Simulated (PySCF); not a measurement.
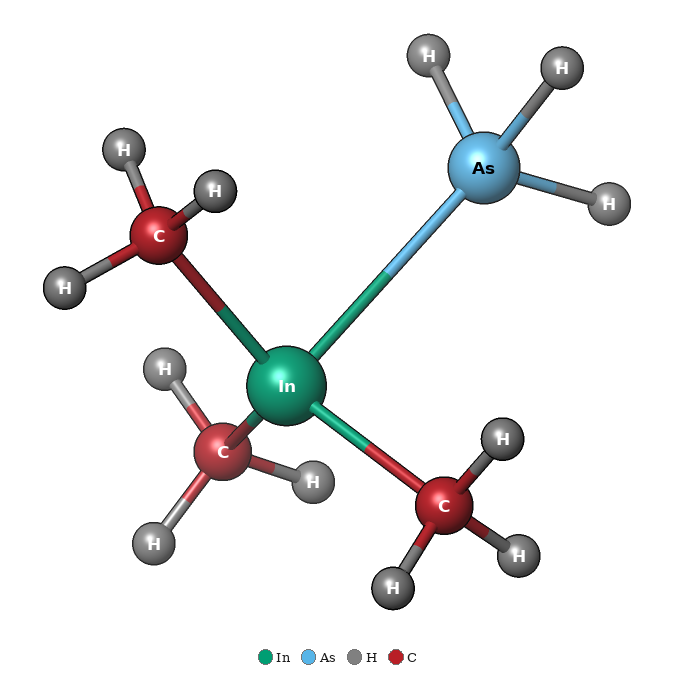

(Drawn from a calculation with PySCF.)

Rendered structure (ball-and-stick style).

**Count the atoms of each element.**

C3H12AsIn, 17 atoms: 3 carbon, 12 hydrogen, 1 arsenic and 1 indium.

**How many bonds of each kind are drawn?**

9 C–H, 3 C–In, 3 As–H, 1 As–In. Sticks follow a distance rule.

Timing: the PBE0-D3(BJ)/def2-SVP geometry optimisation behind this (17 atoms in its input) took 82 s of wall time on one thread of Intel Xeon 6975P-C, with a peak memory of 0.66 GiB. The host was shared, so the time is rough.
